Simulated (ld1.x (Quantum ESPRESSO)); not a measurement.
**A TM potential for osmium, from input to tests**

Aim: build the potential from the settings below, then test how well it stands in for the atom: other configurations, scattering, ghost states and the plane-wave cutoff that it needs.

Program: ld1.x (Quantum ESPRESSO) 7.5. Reference atom: PBE, scalar-relativistic, spherical and spin-unpolarised. All values are calculated.

### Step 1. The atom and the settings

The settings as typed:

| Quantity | Value |
| --- | --- |
| element | osmium (Os, Z = 76) |
| type | norm-conserving Troullier–Martins (Kleinman–Bylander form) |
| frozen core | [Xe] 4f14 |
| valence charge | 8 |
| reference configuration | 5d6 6s2 6p0 |
| partial waves | 6s (bound): rc 2.55 bohr; 6p (bound, empty): rc 2.90 bohr; 5d (bound): rc 1.65 bohr |
| local potential | all-electron potential smoothed inside 1.65 bohr (lloc = -1) |
| core correction | Bessel-smoothed model core inside 1.35 bohr |

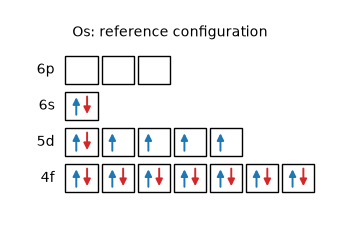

The outer shells as boxes. The arrows follow Hund's rule for the drawing; the calculation itself is spin-unpolarised.

An earlier all-electron run gives the scale for the radii.

All-electron outer shells of the reference configuration (PBE, scalar-relativistic, ld1.x):

```
shell  level (eV)  outermost node (bohr)  outermost maximum (bohr)
   4f      -51.98                      –                      0.40
   5p      -50.84                   0.55                      1.03
   5d       -6.25                   0.60                      1.36
   6s       -6.15                   1.20                      2.48
   6p       -1.27                   1.44                      3.56
```

### Step 2. Generating the potential

Input file Os.in:

```
 &input
   title='Os', zed=76., rel=1, dft='PBE', iswitch=3,
   config='[Xe] 4f14 5d6 6s2 6p0',
   nld=3, rlderiv=3.15, eminld=-2.0, emaxld=5.0, deld=0.02
 /
 &inputp
   pseudotype=2, tm=.true., lloc=-1, rcloc=1.65,
   nlcc=.true., new_core_ps=.true., rcore=1.35,
   file_pseudopw='Os.UPF', file_wfcaegen='ae.wfc', file_wfcncgen='nc.wfc', file_beta='beta', file_chi='chi'
 /
3
6S  1  0   2.00   0.00  2.55  2.55  0.0
6P  2  1   0.00   0.00  2.90  2.90  0.0
5D  3  2   6.00   0.00  1.65  1.65  0.0
 &test
   configts(1)='5d6 6s2 6p0'
 /
```

Run with:

```sh
$ ld1.x < Os.in > Os.out
```

Output in Os.out (without the banner and most projector matrices):

```text
     Program LD1 v.7.5
     --------------------------- All-electron run ----------------------------

     Os
     scalar relativistic calculation

     atomic number is 76.00
     dft =PBE   lsd =0 sic =0 latt =0  beta=0.20 tr2=1.0E-14
     Exchange-correlation= PBE
                           (   1   4   3   4   0   0   0)
     mesh =1275 r(mesh) =  98.91557 a.u. xmin = -7.00 dx = 0.01250
     1 Ry =  13.60569312 eV, c = 137.03599908

     n l     nl                  e(Ry)          e(Ha)          e(eV)
     1 0     1S 1( 2.00)     -5430.1462     -2715.0731    -73880.9027
     2 0     2S 1( 2.00)      -945.6987      -472.8494    -12866.8869
     2 1     2P 1( 6.00)      -823.3600      -411.6800    -11202.3830
     3 0     3S 1( 2.00)      -220.0785      -110.0393     -2994.3208
     3 1     3P 1( 6.00)      -184.1637       -92.0819     -2505.6750
     4 0     4S 1( 2.00)       -46.4449       -23.2225      -631.9155
     4 1     4P 1( 6.00)       -34.6678       -17.3339      -471.6795
     3 2     3D 1(10.00)      -144.0773       -72.0387     -1960.2717
     5 0     5S 1( 2.00)        -6.7289        -3.3645       -91.5514
     5 1     5P 1( 6.00)        -3.7366        -1.8683       -50.8392
     4 2     4D 1(10.00)       -20.0549       -10.0275      -272.8609
     4 3     4F 1(14.00)        -3.8204        -1.9102       -51.9789
     5 2     5D 1( 6.00)        -0.4597        -0.2299        -6.2549
     6 0     6S 1( 2.00)        -0.4518        -0.2259        -6.1465
     6 1     6P 1( 0.00)        -0.0933        -0.0466        -1.2693

     final scf error:  2.4E-15 reached in  25 iterations

     Etot =  -34507.716204 Ry,  -17253.858102 Ha, -469501.397054 eV

     Ekin =   38256.971299 Ry,   19128.485650 Ha,  520512.611316 eV
     Encl =  -85532.524044 Ry,  -42766.262022 Ha,-1163729.274172 eV
     Eh   =   13444.156886 Ry,    6722.078443 Ha,  182917.072883 eV
     Exc  =    -676.320346 Ry,    -338.160173 Ha,   -9201.807080 eV

     normalization and overlap integrals

     s(1S/1S) =  1.000000  <r> =   0.0177  <r2> =    0.0004  r(max) =   0.0110
     s(2S/2S) =  1.000000  <r> =   0.0749  <r2> =    0.0066  r(max) =   0.0636
     s(2P/2P) =  1.000000  <r> =   0.0673  <r2> =    0.0055  r(max) =   0.0520
     s(3S/3S) =  1.000000  <r> =   0.1939  <r2> =    0.0430  r(max) =   0.1794
     s(3P/3P) =  1.000000  <r> =   0.1945  <r2> =    0.0439  r(max) =   0.1772
     s(4S/4S) =  1.000000  <r> =   0.4318  <r2> =    0.2104  r(max) =   0.4042
     s(4P/4P) =  1.000000  <r> =   0.4594  <r2> =    0.2400  r(max) =   0.4250
     s(3D/3D) =  1.000000  <r> =   0.1762  <r2> =    0.0364  r(max) =   0.1450
     s(5S/5S) =  1.000000  <r> =   1.0059  <r2> =    1.1360  r(max) =   0.9110
     s(5P/5P) =  1.000000  <r> =   1.1696  <r2> =    1.5498  r(max) =   1.0323
     s(4D/4D) =  1.000000  <r> =   0.4890  <r2> =    0.2767  r(max) =   0.4357
     s(4F/4F) =  1.000000  <r> =   0.5565  <r2> =    0.3822  r(max) =   0.4042
     s(5D/5D) =  1.000000  <r> =   1.8168  <r2> =    3.9997  r(max) =   1.3590
     s(6S/6S) =  1.000000  <r> =   2.9803  <r2> =   10.1824  r(max) =   2.4763
     s(6P/6P) =  1.000000  <r> =   4.6965  <r2> =   26.2011  r(max) =   3.5582

     ------------------------ End of All-electron run ------------------------

     --------------------- Generating NC pseudopotential ---------------------

      Generating local potential from pseudized AE potential:
      Matching radius rcloc =   1.6500

      Local pseudo, rcloc= 1.639 Estimated cut-off energy=     9.42 Ry

      Computing core charge for nlcc:

       r > 1.36 : true rho core
      Core charge pseudized with two Bessel functions
      Integrated core pseudo-charge :  16.78

      Wfc   6S  rcut= 2.571  Using Troullier-Martins method

      Wfc   6P  rcut= 2.913  Using Troullier-Martins method

      Wfc   5D  rcut= 1.639  Using Troullier-Martins method

     ------------------- End of pseudopotential generation -------------------

     [... the all-electron block is printed once more ...]


     Computing logarithmic derivative in   3.15989
     Computing logarithmic derivative in   3.15989
     Computing the partial wave expansion
     R is outside the sphere for l=    0 j= 0.00
     R is outside the sphere for l=    1 j= 0.00
     R is outside the sphere for l=    2 j= 0.00

     ---------------------- Testing the pseudopotential ----------------------

     Os
     scalar relativistic calculation

     atomic number is 76.00   valence charge is  8.00
     dft =PBE   lsd =0 sic =0 latt =0  beta=0.20 tr2=1.0E-14
     mesh =1275 r(mesh) =  98.91557 xmin = -7.00 dx = 0.01250

     n l     nl             e AE (Ry)        e PS (Ry)    De AE-PS (Ry)
     3 2     5D   1( 6.00)       -0.45972       -0.45972        0.00000
     1 0     6S   1( 2.00)       -0.45176       -0.45176        0.00000
     2 1     6P   1( 0.00)       -0.09329       -0.09329       -0.00000

     eps = 1.4E-16  iter =  6

     Etot =  -34507.716204 Ry,  -17253.858102 Ha, -469501.397054 eV
     Etotps =   -62.836318 Ry,     -31.418159 Ha,    -854.931656 eV

     Ekin =      24.101464 Ry,      12.050732 Ha,     327.917124 eV
     Encl =     -75.623718 Ry,     -37.811859 Ha,   -1028.913100 eV
     Ehrt =      27.787052 Ry,      13.893526 Ha,     378.062103 eV
     Ecxc =     -40.984319 Ry,     -20.492159 Ha,    -557.620063 eV
     (Ecc =     -32.328813 Ry,     -16.164407 Ha,    -439.855910 eV)
     Epseu=       1.883203 Ry,       0.941601 Ha,      25.622279 eV

     ---------------------- End of pseudopotential test ----------------------
```

Wall time 2.7 s (1 thread of Neoverse-V1, shared host). (Generation and the later configuration tests together.)

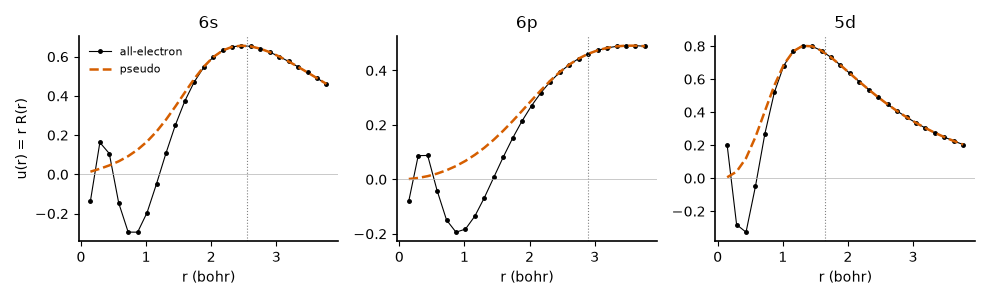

Bound waves of the atom and their pseudo partners (6s, 6p, 5d), with the matching radii dotted. The curves join 26 sampled radii, too few to resolve the innermost nodes.

### Step 3. Transferability test

Input file Os.test.in:

```
 &input
   title='Os', zed=76., rel=1, dft='PBE', iswitch=2,
   config='[Xe] 4f14 5d6 6s2 6p0'
 /
 &test
   file_pseudo='Os.UPF', nconf=8,
   configts(1)='5d6 6s2 6p0',
   configts(2)='5d6 6s1 6p0',
   configts(3)='5d6 6s0 6p0',
   configts(4)='5d5 6s0 6p0',
   configts(5)='5d4 6s0 6p0',
   configts(6)='5d6.5 6s1.5 6p0',
   configts(7)='5d7 6s1 6p0',
   configts(8)='5d6 6s0 6p1'
 /
```

Run with:

```sh
$ ld1.x < Os.test.in > Os.test.out
```

Os.test.out, the pseudopotential blocks, each with the warnings that came before it:

```text
     ---------------------- Testing the pseudopotential ----------------------

     Os
     scalar relativistic calculation

     atomic number is 76.00   valence charge is  8.00
     dft =PBE   lsd =0 sic =0 latt =0  beta=0.20 tr2=1.0E-14
     mesh =1275 r(mesh) =  98.91557 xmin = -7.00 dx = 0.01250

     n l     nl             e AE (Ry)        e PS (Ry)    De AE-PS (Ry)
     3 2     5D   1( 6.00)       -0.45972       -0.45972        0.00000
     1 0     6S   1( 2.00)       -0.45176       -0.45176        0.00000
     2 1     6P   1( 0.00)       -0.09329       -0.09329       -0.00000

     eps = 2.9E-15  iter =  4

     Etot =  -34507.716204 Ry,  -17253.858102 Ha, -469501.397053 eV
     Etotps =   -62.836318 Ry,     -31.418159 Ha,    -854.931654 eV

     Ekin =      24.101465 Ry,      12.050732 Ha,     327.917133 eV
     Encl =     -75.623718 Ry,     -37.811859 Ha,   -1028.913106 eV
     Ehrt =      27.787052 Ry,      13.893526 Ha,     378.062104 eV
     Ecxc =     -40.984319 Ry,     -20.492159 Ha,    -557.620064 eV
     (Ecc =     -32.328813 Ry,     -16.164407 Ha,    -439.855910 eV)
     Epseu=       1.883203 Ry,       0.941601 Ha,      25.622279 eV

     ---------------------- End of pseudopotential test ----------------------

     ---------------------- Testing the pseudopotential ----------------------

     Os
     [...]
     n l     nl             e AE (Ry)        e PS (Ry)    De AE-PS (Ry)
     3 2     5D   1( 6.00)       -1.03916       -1.03722       -0.00194
     1 0     6S   1( 1.00)       -0.96585       -0.96733        0.00148
     2 1     6P   1( 0.00)       -0.52175       -0.52286        0.00111

     eps = 7.5E-16  iter =  7

     Etot =  -34507.012330 Ry,  -17253.506165 Ha, -469491.820349 eV
     Etotps =   -62.131528 Ry,     -31.065764 Ha,    -845.342502 eV
     dEtot_ae =       0.703875 Ry
     dEtot_ps =       0.704790 Ry,   Delta E=      -0.000915 Ry

     [...]
     ---------------------- End of pseudopotential test ----------------------

     Warning: n=2, l=1 expected 0 nodes, found 1
     ---------------------- Testing the pseudopotential ----------------------

     Os
     [...]
     n l     nl             e AE (Ry)        e PS (Ry)    De AE-PS (Ry)
     3 2     5D   1( 6.00)       -1.68483       -1.68197       -0.00286
     1 0     6S   1( 0.00)       -1.52855       -1.53303        0.00448
     2 1     6P   1( 0.00)       -1.01023       -1.16562        0.15539  !

     eps = 3.0E-17  iter =  7

     Etot =  -34505.769134 Ry,  -17252.884567 Ha, -469474.905810 eV
     Etotps =   -60.885106 Ry,     -30.442553 Ha,    -828.384064 eV
     dEtot_ae =       1.947070 Ry
     dEtot_ps =       1.951212 Ry,   Delta E=      -0.004141 Ry

     [...]
     ---------------------- End of pseudopotential test ----------------------

     ---------------------- Testing the pseudopotential ----------------------

     Os
     [...]
     n l     nl             e AE (Ry)        e PS (Ry)    De AE-PS (Ry)
     3 2     5D   1( 5.00)       -2.57129       -2.58079        0.00950  !
     1 0     6S   1( 0.00)       -2.23706       -2.24422        0.00715  !
     2 1     6P   1( 0.00)       -1.62213       -1.62213        0.00000

     eps = 6.9E-15  iter =  5

     Etot =  -34503.648948 Ry,  -17251.824474 Ha, -469446.059215 eV
     Etotps =   -58.762197 Ry,     -29.381098 Ha,    -799.500415 eV
     dEtot_ae =       4.067256 Ry
     dEtot_ps =       4.074121 Ry,   Delta E=      -0.006865 Ry

     [...]
     ---------------------- End of pseudopotential test ----------------------

     Warning: n=1, l=0 expected 0 nodes, found 1
     ---------------------- Testing the pseudopotential ----------------------

     Os
     [...]
     n l     nl             e AE (Ry)        e PS (Ry)    De AE-PS (Ry)
     3 2     5D   1( 4.00)       -3.53974       -3.57384        0.03411  !
     1 0     6S   1( 0.00)       -3.00644       -3.29233        0.28589  !
     2 1     6P   1( 0.00)       -2.29967       -2.29967        0.00000

     eps = 5.4E-18  iter =  7

     Etot =  -34500.600339 Ry,  -17250.300170 Ha, -469404.580772 eV
     Etotps =   -55.692158 Ry,     -27.846079 Ha,    -757.730416 eV
     dEtot_ae =       7.115865 Ry
     dEtot_ps =       7.144159 Ry,   Delta E=      -0.028294 Ry

     [...]
     ---------------------- End of pseudopotential test ----------------------

     ---------------------- Testing the pseudopotential ----------------------

     Os
     [...]
     n l     nl             e AE (Ry)        e PS (Ry)    De AE-PS (Ry)
     3 2     5D   1( 6.50)       -0.40058       -0.39851       -0.00207
     1 0     6S   1( 1.50)       -0.42465       -0.42627        0.00163
     2 1     6P   1( 0.00)       -0.08252       -0.08360        0.00108

     eps = 5.2E-15  iter =  7

     Etot =  -34507.712221 Ry,  -17253.856110 Ha, -469501.342849 eV
     Etotps =   -62.831214 Ry,     -31.415607 Ha,    -854.862213 eV
     dEtot_ae =       0.003984 Ry
     dEtot_ps =       0.005104 Ry,   Delta E=      -0.001120 Ry

     [...]
     ---------------------- End of pseudopotential test ----------------------

     ---------------------- Testing the pseudopotential ----------------------

     Os
     [...]
     n l     nl             e AE (Ry)        e PS (Ry)    De AE-PS (Ry)
     3 2     5D   1( 7.00)       -0.34575       -0.34285       -0.00290
     1 0     6S   1( 1.00)       -0.39912       -0.40264        0.00352
     2 1     6P   1( 0.00)       -0.07264       -0.07477        0.00213

     eps = 6.7E-15  iter =  8

     Etot =  -34507.692899 Ry,  -17253.846450 Ha, -469501.079967 eV
     Etotps =   -62.809171 Ry,     -31.404586 Ha,    -854.562310 eV
     dEtot_ae =       0.023305 Ry
     dEtot_ps =       0.027146 Ry,   Delta E=      -0.003841 Ry

     [...]
     ---------------------- End of pseudopotential test ----------------------

     BEWARE! Errors in PS-KS equations
     Warning: n=3, l=2 expected 0 nodes, found 1
     ---------------------- Testing the pseudopotential ----------------------

     Os
     [...]
     n l     nl             e AE (Ry)        e PS (Ry)    De AE-PS (Ry)
     3 2     5D   1( 6.00)       -1.14365       -1.68197        0.53831  !
     1 0     6S   1( 0.00)       -1.03971       -1.35162        0.31191  !
     2 1     6P   1( 1.00)       -0.58007       -0.64354        0.06348  !

     eps = 3.2E-15  iter = 32

     Etot =  -34506.560705 Ry,  -17253.280353 Ha, -469485.675687 eV
     Etotps =   -61.528649 Ry,     -30.764325 Ha,    -837.139923 eV
     dEtot_ae =       1.155499 Ry
     dEtot_ps =       1.307668 Ry,   Delta E=      -0.152169 Ry

     [...]
     ---------------------- End of pseudopotential test ----------------------
```

1 test gave no usable energy difference (5d6 6s0 6p1).

Excitation and ionisation energies from 5d6 6s2 6p0, with the error of the potential. A star marks tests that logged a warning. The frozen-core shift comes from a second all-electron run, not shown, with the core orbitals held at their reference shape; it is that run's ΔE less the relaxed one.

| valence configuration | charge | ΔE all-electron (eV) | error AE − PS (meV) | frozen-core shift (meV) |
| --- | --- | --- | --- | --- |
| 5d6 6s1 6p0 | +1 | 9.577 | -12 | +4.8 |
| 5d6 6s0 6p0 * | +2 | 26.491 | -56 | +16 |
| 5d5 6s0 6p0 | +3 | 55.338 | -93 | +130 |
| 5d4 6s0 6p0 * | +4 | 96.816 | -385 | +556 |
| 5d6.5 6s1.5 6p0 | 0 | 0.054 | -15 | +8.9 |
| 5d7 6s1 6p0 | 0 | 0.317 | -52 | +28 |

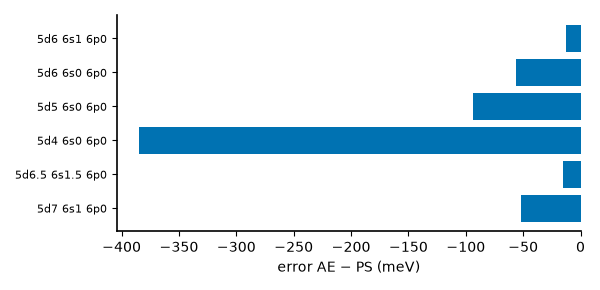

Error of the potential in each test configuration.

### Step 4. Scattering by logarithmic derivatives

Taken from the files of the generation run. The phase is arctan(r·u′/u) with u = r·R, unwrapped, with energies in Ry. A pole is an energy at which the radial function vanishes at the test radius. The pseudo phase is shifted by a multiple of π to meet the all-electron one at the reference energy. Levels narrower than the energy grid can be missing from the poles. The last column is the largest difference on the grid between −1 and +1 Ry.

| channel | radius (bohr) | reference (Ry) | poles AE | poles PS | window around the reference with phases within 0.05 rad (Ry) | largest difference near zero (rad) |
| --- | --- | --- | --- | --- | --- | --- |
| s | 3.16 | -0.45 | 0.55 | 0.52, 4.15 | below 1.7 | 0.011 |
| p | 3.16 | -0.09 | 1.73 | 1.65 | below 2.7 | 0.006 |
| d | 3.16 | -0.46 | -0.27, 3.84 | -0.27, 3.83 | the whole range | 0.001 |

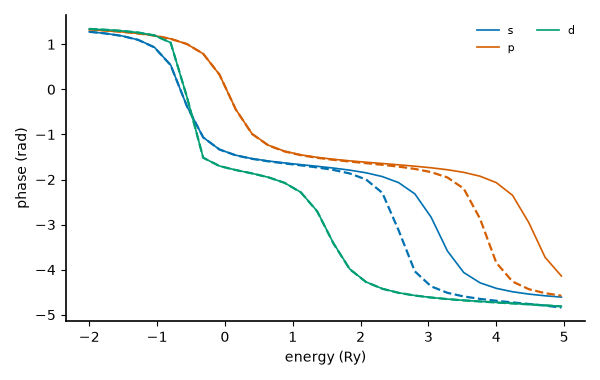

Phases by channel: all-electron solid, pseudo dashed.

### Step 5. Cutoff and ghost test in a Bessel basis

A separate test, outside the generator: the pseudo-atom's Hamiltonian at the reference potential is diagonalised in spherical Bessel functions j_l(qr) that vanish at 20 bohr, with q² up to the cutoff.

All-electron valence levels (Ry): 6s -0.4518, 6p -0.0933, 5d -0.4597. The lowest levels of each channel (Ry) by cutoff; the last column sums, over occupied levels, occupation times the distance from the level at 400 Ry. A positive value at high cutoff is not a bound level.

```
cutoff (Ry)     s #1     s #2     p #1     p #2     d #1    f #1  Σ f·Δε (mRy)
          8  -3.0194  -0.4460  -0.0932   0.0520  -0.0492  0.1127        2474.8
         12  -5.2614  -0.4486  -0.1052  -0.0861  -0.2128  0.1127        1487.9
         18  -6.7668  -0.4514  -1.3077  -0.0933  -0.3797  0.1127         481.0
         25  -7.2159  -0.4516  -1.8629  -0.0933  -0.4392  0.1127         123.5
         30  -7.3459  -0.4517  -2.0086  -0.0933  -0.4545  0.1127          31.7
         35  -7.4010  -0.4517  -2.0820  -0.0933  -0.4588  0.1127           5.6
         40  -7.4243  -0.4517  -2.1071  -0.0933  -0.4595  0.1127           1.2
         50  -7.4371  -0.4517  -2.1305  -0.0933  -0.4596  0.1127           1.0
         60  -7.4392  -0.4517  -2.1342  -0.0933  -0.4597  0.1127           0.4
        400  -7.4397  -0.4517  -2.1353  -0.0933  -0.4597  0.1127           0.0
```

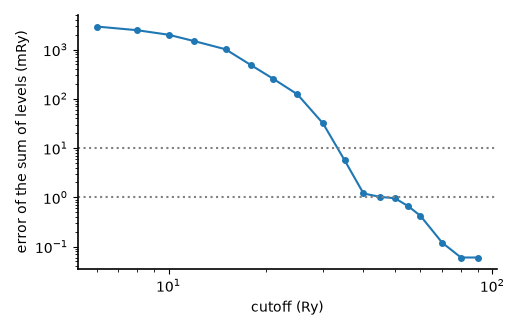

Occupation-weighted error of the valence levels against the cutoff; the dotted lines mark 10 and 1 mRy.

The sum stays within 10 mRy from 35 Ry and within 1 mRy from 50 Ry. The sum leaves out empty levels, which can need more. Ghost test: ghost states, bound below the all-electron valence or empty levels of the same l: s at -101.2 eV, p at -29.1 eV.

### Step 6. Results

| quantity | value |
| --- | --- |
| cutoffs for 10 and 1 mRy, occupied levels | 35 Ry and 50 Ry |
| bound ghosts | s at -101.22 eV, p at -29.05 eV |
| largest test error (AE − PS) | -385 meV, for 5d4 6s0 6p0 (one of 3 tests with a warning) (1 test unsolved) |
| largest phase difference near zero energy, channels read | 0.011 rad |

In words: A bound ghost (s, p) makes it unfit for use: electrons can fall into a state that the atom doesn't have. The worst unpolarised test, 5d4 6s0 6p0, is off by 385 meV on 96.8 eV; by total energies transferability rates as poor. That test lies far up in energy; among those under 40 eV, nearer to bonding, the largest error is 56 meV. Of the tests 1 gave no usable energy difference, which is a warning in itself. By its cutoff, 35 Ry for the looser tolerance, it is soft on the atom at that tolerance. The slowest occupied level is 5d: taken alone it needs 35 Ry to come within 1 mRy, against 18 Ry for 6s. Near zero energy the phases of the channels with partial waves agree within 0.011 rad. All of this concerns the isolated atom, not yet a solid.
